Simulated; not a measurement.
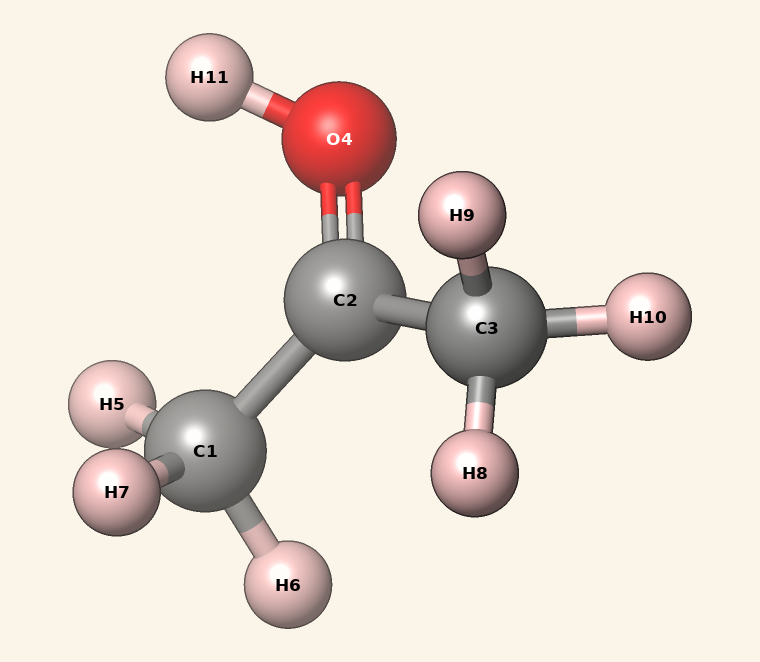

Source: calculation with the program.

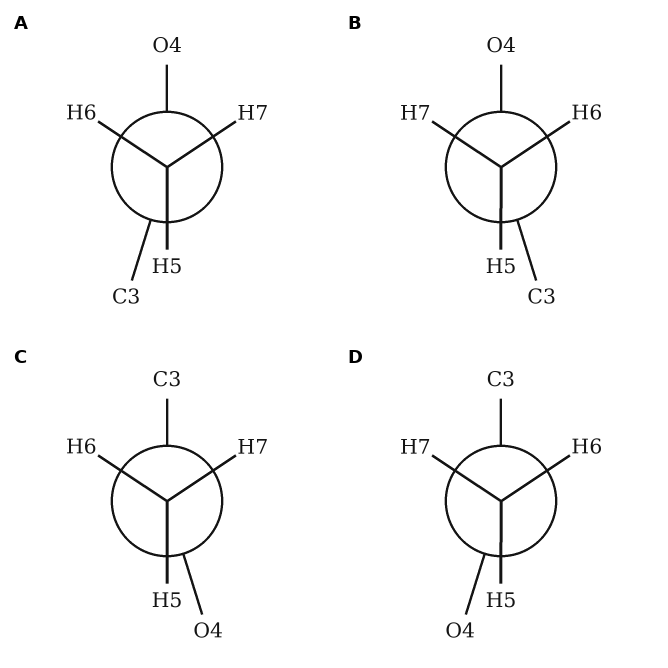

Atoms fade into the background with distance from the viewer. Bonds that would overlap in a projection are set slightly apart. Charge +1, singlet. Geometry: moved along internal coordinates away from the minimum.

Q: Which Newman projection shows the view along C1–C2, with C1 in front?

A: D. The torsion angle H5–C1–C2–O4 is 0°, synperiplanar (eclipsed).

Cost: the PBE-D4/def2-TZVPP run behind this (11 atoms in its input) took 1.4 s of wall time on 4 threads (processor not recorded). The program was a development build.
